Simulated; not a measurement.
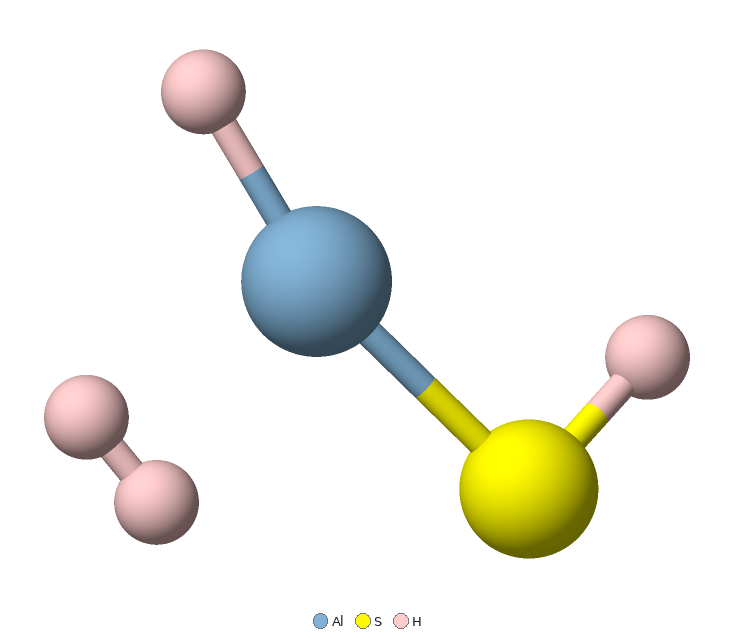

Ball-and-stick drawing of a structure. Every bond is drawn as one stick, whatever its order.

State: charge +1, singlet. The geometry was computed by an optimisation with PBE-D4/def2-SVP. No frequency run is at hand to confirm it as a minimum.

### What is the molecular formula?

AlH₄S⁺, 6 atoms: 1 aluminium, 4 hydrogen and 1 sulfur. Judged by distances it falls into 2 fragments: AlH2S, H2.

### Count the bonded pairs by element.

1 Al–S, 1 H–H, 1 Al–H, 1 S–H. Sticks follow a distance rule.

Time and hardware: the calculation behind this (6 atoms in its input) took 8.5 s of wall time on 2 threads of Arm Neoverse V1. The host was shared with other jobs. The program was a development build.
